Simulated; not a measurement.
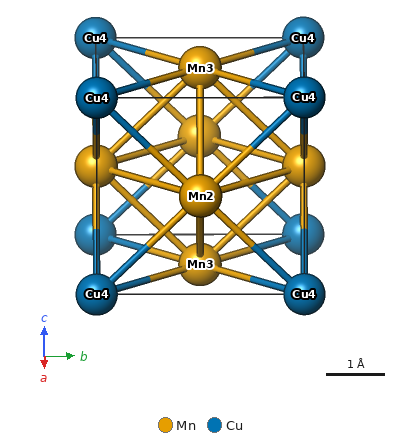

**Figure 1.** The structure as given in the input (ball-and-stick view of the cell of the calculation, seen at an oblique angle; atoms are numbered from 1 in the order of the input). An atom can appear more than once, as a periodic image.

**Run report: Mn₃Cu, single-point calculation**

System: Mn₃Cu (P4/mmm, 4 atoms in the cell).
Method: DFT, PBE, plane waves, PAW, spin-polarised.

The structure was made by a generator, so it may or may not be a known phase. Figures and captions count atoms from 1; the log counts them from 0 in places.

The program's output:
```
Engine: dft, x86_64-unknown-linux-gnu
Pseudopotentials: kind: paw
Pseudopotential: Mn, paw, valence charge 15, recommended cutoff 420 eV (normal), Mn.paw
Pseudopotential: Cu, paw, valence charge 19, recommended cutoff 420 eV (normal), Cu.paw
Functional definition: PBE
  parameter kappa = 0.804
  parameter beta = 0.06672455060314922
  exchange = pbe_x(kappa = kappa, mu = beta*pi^2/3)
  correlation = pbe_c(beta = beta)
Crystal: 4 atoms, lattice volume = 47.828 Å³
Basis set: ecut = 420 eV, 941 PW (Γ), exchange–correlation on 50×50×50 points (8 copies of the dense FFT grid, shifted against one another)
Bands: 44, of which v1, the nominal top of the filled ones, is band 32 counted from 1 (31 counted from 0)
Symmetry: 16 space group operations
Space group: P4/mmm (ITA 123), of the structure as read, at distance tolerance 3.6e-5 Å
Magnetic group: BNS 123.339 (UNI 999), of the structure as read, at distance tolerance 3.6e-5 Å
k-points: 288 of 2744
Non-local potential: Mn, projectors of the file, l = 0: 3, l = 1: 2, l = 2: 3, l = 3: 1
Non-local potential: Cu, projectors of the file, l = 0: 3, l = 1: 2, l = 2: 3, l = 3: 1
PAW form: soft (Blöchl's): semilocal exchange-correlation on the pseudo side does not see the compensation charge
PAW one-centre angular grid: Mn, 590 points (default); XC on 64 Gauss nodes
PAW one-centre angular grid: Cu, 590 points (default); XC on 64 Gauss nodes
Initial density: superposition of atomic densities (chi_scale 0.1, normalization cell)
Starting moments: Σ|m| = 7.87 μB on 3 of 4 sites
Initial wavefunctions: pseudopotential atomic-orbital guess
Functional: x = pbe(κ = 0.804, μ = 0.2195149727645171), c = pbe(β = 0.06672455060314922)
iter 1 solved again at ethr=9.59e-2 eV; its pass at ethr=1.00e-1 eV (dr2=6.13e1 eV) is discarded
SCF iter   1: F=—  HF=-18324.675921 eV  |F-HF|=—  |Δ(HF+E_count)|=         —  Δρ=2.17e-1 (↑2.17e-1 ↓2.17e-1)  dr2=6.16e1  dr2_m=2.44e0  M=0.873 μB ∫|m|=5.224 μB  β_m=0.30  ethr=9.59e-2  ⟨swp⟩=2.0  Hψ=122546  notcnv=0
Mixer restart at iter 1: flushing history
preconditioner: auto → Kerker (q_TF=auto, 2.864 Å⁻¹)  [metal: Δε(μ)=0.003 eV  Ē_g=6.848 eV  σ=0.100 eV  W_gap=0.02  n_scr=18 (ndim 8)  ℏωp=30.4 eV  f_vac=0.000  D(μ)=4.24/eV (n_scr^D=56)]
spin=Collinear: Kerker preconditioning applied to the charge; magnetization (m = ρ↑ − ρ↓) channel mixes plain (no charge-response kernel on spin).
SCF iter   2: F=—  HF=-18323.347075 eV  |F-HF|=—  |Δ(HF+E_count)|=    1.33e0  Δρ=8.71e-2 (↑8.47e-2 ↓8.71e-2)  dr2=6.95e0  dr2_m=5.97e-2  M=1.521 μB ∫|m|=6.700 μB  β_m=0.26  ethr=9.59e-2  ⟨swp⟩=3.0  Hψ=54009  notcnv=0
iter 3 solved again at ethr=9.33e-4 eV; its pass at ethr=1.09e-2 eV (dr2=5.97e-1 eV) is discarded
SCF iter   3: F=—  HF=-18320.534159 eV  |F-HF|=—  |Δ(HF+E_count)|=    2.81e0  Δρ=2.50e-2 (↑2.02e-2 ↓2.50e-2)  dr2=6.01e-1  dr2_m=9.49e-2  M=1.679 μB ∫|m|=7.136 μB  β_m=0.33  ethr=9.33e-4  ⟨swp⟩=2.1  Hψ=107817  notcnv=0  defer=18
SCF iter   4: F=—  HF=-18320.722345 eV  |F-HF|=—  |Δ(HF+E_count)|=   1.88e-1  Δρ=2.77e-2 (↑2.69e-2 ↓2.77e-2)  dr2=1.15e0  dr2_m=1.31e-1  M=1.727 μB ∫|m|=7.465 μB  β_m=0.67  ethr=9.33e-4  ⟨swp⟩=3.1  Hψ=57129  notcnv=0  defer=28
SCF iter   5: F=—  HF=-18321.214759 eV  |F-HF|=—  |Δ(HF+E_count)|=   4.92e-1  Δρ=2.03e-2 (↑1.44e-2 ↓2.03e-2)  dr2=3.15e-1  dr2_m=1.15e-2  M=1.674 μB ∫|m|=7.362 μB  β_m=0.56  ethr=9.33e-4  ⟨swp⟩=3.9  Hψ=69021  notcnv=0  defer=15
SCF iter   6: F=—  HF=-18321.192821 eV  |F-HF|=—  |Δ(HF+E_count)|=   2.19e-2  Δρ=1.66e-2 (↑1.48e-2 ↓1.66e-2)  dr2=2.41e-1  dr2_m=1.19e-2  M=1.688 μB ∫|m|=7.557 μB  β_m=0.78  ethr=4.92e-4  ⟨swp⟩=3.0  Hψ=53286  notcnv=0
SCF iter   7: F=—  HF=-18321.177171 eV  |F-HF|=—  |Δ(HF+E_count)|=         —  Δρ=8.10e-3 (↑8.10e-3 ↓4.15e-3)  dr2=2.81e-2  dr2_m=8.76e-3  M=1.701 μB ∫|m|=7.566 μB  β_m=0.78  ethr=3.77e-4  ⟨swp⟩=2.0  Hψ=50693  notcnv=0
Mixer restart at iter 7: flushing history
SCF iter   8: F=—  HF=-18321.187688 eV  |F-HF|=—  |Δ(HF+E_count)|=   1.05e-2  Δρ=5.42e-3 (↑3.13e-3 ↓5.42e-3)  dr2=2.00e-2  dr2_m=9.38e-4  M=1.686 μB ∫|m|=7.570 μB  β_m=0.66  ethr=4.40e-5  ⟨swp⟩=4.0  Hψ=67695  notcnv=0
SCF iter   9: F=—  HF=-18321.180445 eV  |F-HF|=—  |Δ(HF+E_count)|=   7.24e-3  Δρ=2.64e-3 (↑2.59e-3 ↓2.64e-3)  dr2=8.11e-3  dr2_m=2.26e-4  M=1.695 μB ∫|m|=7.573 μB  β_m=0.60  ethr=3.13e-5  ⟨swp⟩=4.0  Hψ=62841  notcnv=0
SCF iter  10: F=—  HF=-18321.179963 eV  |F-HF|=—  |Δ(HF+E_count)|=   4.82e-4  Δρ=1.30e-3 (↑1.30e-3 ↓1.01e-3)  dr2=1.53e-3  dr2_m=1.79e-4  M=1.699 μB ∫|m|=7.575 μB  β_m=0.52  ethr=1.27e-5  ⟨swp⟩=3.0  Hψ=48635  notcnv=0  defer=1
SCF iter  11: F=—  HF=-18321.179644 eV  |F-HF|=—  |Δ(HF+E_count)|=   3.19e-4  Δρ=3.09e-4 (↑3.04e-4 ↓3.09e-4)  dr2=1.31e-4  dr2_m=1.15e-5  M=1.697 μB ∫|m|=7.575 μB  β_m=0.76  ethr=2.38e-6  ⟨swp⟩=2.9  Hψ=46197  notcnv=0  defer=1
SCF iter  12: F=—  HF=-18321.179663 eV  |F-HF|=—  |Δ(HF+E_count)|=   1.93e-5  Δρ=2.99e-4 (↑2.99e-4 ↓2.84e-4)  dr2=9.05e-5  dr2_m=3.20e-6  M=1.696 μB ∫|m|=7.573 μB  β_m=0.88  ethr=2.05e-7  ⟨swp⟩=3.3  Hψ=52496  notcnv=0  defer=1
SCF iter  13: F=—  HF=-18321.179654 eV  |F-HF|=—  |Δ(HF+E_count)|=   9.77e-6  Δρ=1.70e-4 (↑1.70e-4 ↓1.09e-4)  dr2=1.62e-5  dr2_m=3.65e-6  M=1.697 μB ∫|m|=7.575 μB  β_m=0.69  ethr=1.41e-7  ⟨swp⟩=3.0  Hψ=49643  notcnv=0  defer=1
SCF iter  14: F=—  HF=-18321.179648 eV  |F-HF|=—  |Δ(HF+E_count)|=   5.32e-6  Δρ=6.58e-5 (↑6.58e-5 ↓4.57e-5)  dr2=4.01e-6  dr2_m=2.09e-7  M=1.697 μB ∫|m|=7.574 μB  β_m=0.84  ethr=2.53e-8  ⟨swp⟩=3.2  Hψ=50655  notcnv=0  defer=1
SCF iter  15: F=—  HF=-18321.179648 eV  |F-HF|=—  |Δ(HF+E_count)|=   4.32e-7  Δρ=2.12e-5 (↑2.12e-5 ↓1.61e-5)  dr2=6.16e-7  dr2_m=1.25e-8  M=1.696 μB ∫|m|=7.573 μB  β_m=0.92  ethr=6.27e-9  ⟨swp⟩=2.6  Hψ=44475  notcnv=0  defer=1
SCF iter  16: F=—  HF=-18321.179648 eV  |F-HF|=—  |Δ(HF+E_count)|=   7.43e-9  Δρ=2.68e-6 (↑2.68e-6 ↓2.14e-6)  dr2=1.03e-8  dr2_m=5.83e-10  M=1.696 μB ∫|m|=7.573 μB  β_m=0.96  ethr=9.62e-10  ⟨swp⟩=3.6  Hψ=52894  notcnv=0  defer=1
SCF iter  17: F=-18321.179648 eV  HF=-18321.179648 eV  |F-HF|=4.80e-9  |Δ(HF+E_count)|=   5.10e-9  Δρ=2.13e-6 (↑1.90e-6 ↓2.13e-6)  dr2=5.77e-9  dr2_m=8.90e-11  M=1.696 μB ∫|m|=7.573 μB  ethr=1.61e-11  ⟨swp⟩=4.2  Hψ=67177  notcnv=0
SCF 1 converged in 17 iterations: F = -18321.179648 eV  dr2 = 5.77e-9
  Residual-converged pass: ⟨swp⟩=2.0  Hψ=33010  notcnv=0  max |occ|·‖R‖ = 6.7e-6 eV (tolerance 6.7e-6 eV)  dr2=5.84e-9  dr2_m=8.83e-11  dr2_onsite=4.77e-9  max |Δocc| = 8.3e-10
  greatest PAW one-centre occupation: 1.000 electrons in one spin orbital (limit 2), on the Mn atom at site 2 (counted from 0), in its partial waves of l = 1
```

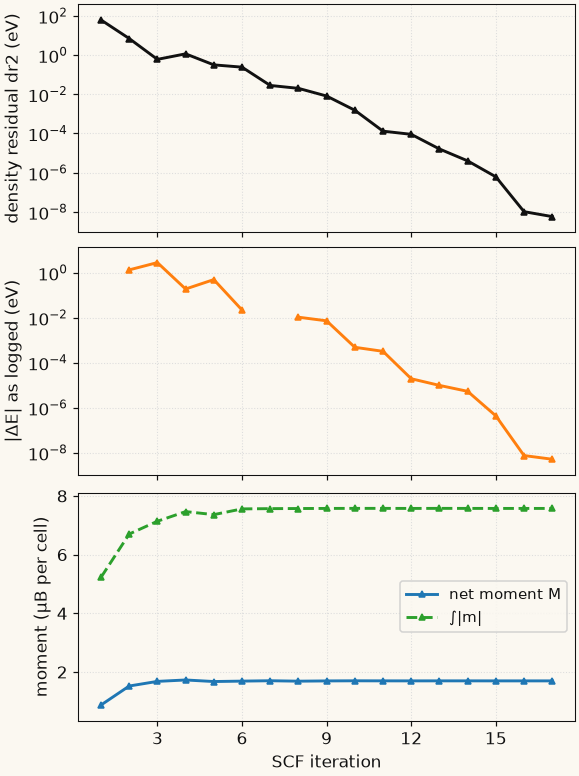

**Figure 2.** Convergence of the self-consistent field: density residual dr2, size of the energy change and magnetic moment against the SCF iteration. The residual falls almost steadily, with no more than small rises. The net moment goes from 0.9 to 1.7 μB per cell.

```
the search or the solves at the SCF's close seem to have found levels that the self-consistency loop had missed (the run counts 8). By its estimate they hold under 1e-12 electrons; where the run keeps them, the occupations were computed again with them
SCF converged after 17 iterations
Magnetization: 1.6964 μB (32.8482 up, 31.1518 down)
Absolute magnetization: 7.5758 μB (∫|ρ↑−ρ↓|, with the PAW one-centre terms)
Spin contamination: 2.3988 ħ² per cell (⟨S²⟩ above its minimum at these occupations)
Per-site moments (μB) at R_I (Å): [(2.1960698306704547, 1.0567943843816319), (2.196069830670454, 1.0567943843816319), (-2.749703518331238, 1.0567943843816319), (0.026425807687525584, 1.0567943843816319)]
Free energy (F): -18321.179648 eV
Harris-Foulkes:  -18321.179648 eV  (|F-HF|=4.80e-9)
Internal energy: -18321.165232 eV  (E = F + TS)
E sigma→0 (E₀):  -18321.172440 eV
Entropy (-TS):   -0.014416 eV (-3.604 meV/atom)
Fermi energy:    17.939215 eV
--- Per-component energies (eV) ---
  E_band       = -928.699181
  E_kinetic    = 1215.237489
  E_local      = -9215.398219  (includes V_loc(G=0)·N_el)
  E_nonlocal   = 1105.956403
  E_hartree    = 3926.679280
  E_xc         = -433.411621
  E_vxc        = -555.909319  (∫ρ·V_xc dr)
  E_paw        = -5554.347716  (= ΣΔE_a)
  E_vpaw       = -1331.942303  (= ΣTr[D̂ρ^β])
  E_aug_tail   = 0.000194  (compensation charges beyond the density's cutoff)
  E_ewald      = -9365.881041
  E_smearing   = -0.014416  (= −TS)
  E_closure    = 0.000000  (closes the sum)
  Σ components = -18321.179648   (vs F -18321.179648, Δ=0.00e0)
--- Forces (eV/Å), atoms counted from 1 ---
  atom   1  Mn     0.00000000     0.00000000     0.00000000
  atom   2  Mn     0.00000000     0.00000000     0.00000000
  atom   3  Mn     0.00000000     0.00000000     0.00000000
  atom   4  Cu    -0.00000000    -0.00000000     0.00000000
  max |Σ_I F_I| component: 1.45e-28 eV/Å
--- Stress (GPa, compression-positive) ---
       -0.049375       0.000000       0.000000
        0.000000      -0.049375       0.000000
        0.000000       0.000000       0.006916
  P = ⅓ Tr σ = -0.0306 GPa (-0.306 kbar)
--- Band table (eV; the first three rows and the last of 576) ---
  k-point 0 ↑: bands = ["-95.3406", "-62.2004", "-62.1367", "-60.0035", "-52.6932", "-52.6932", "-52.6771", "-31.1273", "-31.0582", "-30.9579", "-30.9579", "-30.7125", "-30.7125", "-28.7867", "-28.7792", "-28.7792", "9.2247", "12.8980", "13.0230", "13.2202", "13.5298", "13.5298", "13.6605", "15.5902", "15.7784", "15.7784", "16.2511", "16.6505", "17.5714", "17.5714", "17.8087", "18.9844", "19.1868", "19.3363", "19.3405", "19.9062", "19.9062", "20.0749", "20.0749", "20.2836", "27.1328", "27.7437", "27.9423", "30.8573"]
  k-point 1 ↑: bands = ["-95.3406", "-62.2004", "-62.1367", "-60.0036", "-52.6932", "-52.6932", "-52.6771", "-31.1270", "-31.0585", "-30.9576", "-30.9576", "-30.7124", "-30.7124", "-28.7878", "-28.7797", "-28.7797", "9.2906", "12.9233", "13.0568", "13.2422", "13.5515", "13.5515", "13.6796", "15.5721", "15.7812", "15.7812", "16.2192", "16.6632", "17.4851", "17.4851", "17.8052", "18.9845", "19.1782", "19.2316", "19.2954", "19.5009", "19.5009", "20.0827", "20.5909", "20.5909", "27.1942", "27.7436", "28.2640", "30.8107"]
  k-point 2 ↑: bands = ["-95.3406", "-62.2002", "-62.1367", "-60.0037", "-52.6932", "-52.6932", "-52.6771", "-31.1262", "-31.0594", "-30.9568", "-30.9568", "-30.7121", "-30.7121", "-28.7910", "-28.7810", "-28.7810", "9.4866", "12.9884", "13.1535", "13.3084", "13.6161", "13.6161", "13.7352", "15.5188", "15.7789", "15.7789", "16.1218", "16.7018", "17.2730", "17.2730", "17.7953", "18.8071", "18.9848", "19.1091", "19.1091", "19.1542", "19.1747", "19.7276", "21.2849", "21.2849", "27.2717", "27.7435", "29.1938", "30.4797"]
  k-point 287 ↓: bands = ["-95.2796", "-63.0037", "-59.7590", "-59.7590", "-52.6518", "-52.6518", "-52.5866", "-31.7699", "-31.7699", "-31.7100", "-28.7317", "-28.6640", "-28.5821", "-28.5821", "-28.4302", "-28.3445", "12.9060", "13.1264", "13.1264", "13.2193", "14.6637", "14.7095", "15.4532", "15.4970", "15.4970", "15.6410", "17.2870", "17.2870", "17.3135", "17.4985", "17.4985", "17.6883", "17.9445", "18.0033", "19.5805", "19.5805", "19.8136", "19.9422", "20.0943", "20.0943", "24.0382", "25.1240", "25.3107", "25.3107"]
```

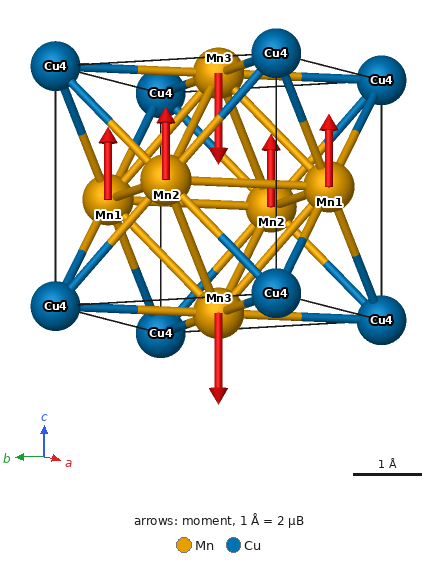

**Figure 3.** Magnetic moments of the sites as red arrows (ball-and-stick view of the cell of the calculation, seen at an oblique angle; atoms are numbered from 1 in the order of the input); small moments hardly show. The run is collinear, so the axis drawn is arbitrary. Site moments: Mn3 (−2.75 μB); Mn1, Mn2 (2.20 μB). They are counted near the atoms and needn't add up to the moment of the cell.

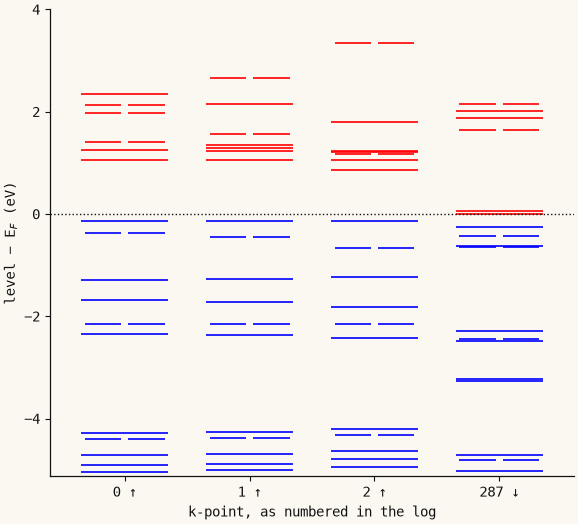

**Figure 4.** Kohn–Sham levels near the Fermi level (dotted) at the few k-points that the log prints; levels within 0.02 eV of each other stand side by side. The system is metallic on the full mesh.

This output came from the following input.

The input:
```yaml
crystal:
  lattice:
    - [3.643741911, 0.0, 0.0]
    - [0.0, 3.643741911, 0.0]
    - [0.0, 0.0, 3.6023602959]
  atoms:
    - { symbol: Mn, position: [0.5, 0.0, 0.5], spin: 2.42 }
    - { symbol: Mn, position: [0.0, 0.5, 0.5], spin: 2.42 }
    - { symbol: Mn, position: [0.5, 0.5, 0.0], spin: -3.03 }
    - { symbol: Cu, position: [0.0, 0.0, 0.0] }
basis:
  ecutwfc: 420
kpoints:
  mp_grid: { grid: [14, 14, 14] }
hamiltonian:
  xc: pbe
scf:
  occupations: { method: gaussian, width: 0.1 }
  eigensolver: { kind: davidson }
output:
  forces: true
  eigenvalues: true
  stress: true
magnetization:
  spin_polarized: true
```

Launch command:
```bash
dft run input.yaml --threads 1 --pin off --max-ram 2560MiB --backend cpu --events-out ev --progress --plain --runs-dir out
```

Key numbers:

- outcome: converged
- space group (tolerance 0.01 Å): P4/mmm (123)
- electrons treated: 64
- free energy: −18321.1796 eV
- Fermi energy: 17.939 eV
- gap on the k-point mesh: none (metallic)
- net moment of the cell: 1.70 μB
- integrated absolute moment: 7.58 μB
- pressure: −0.03 GPa
- largest force (length of the vector): under 0.001 eV/Å
- hardware: 1 thread of Intel Xeon (Sapphire Rapids), 128 GiB of memory available, shared host
- wall time: 2.8 min
- peak memory: 0.97 GiB

Remarks:

Settings chosen away from the usual ones: scf.eigensolver.kind set to davidson.
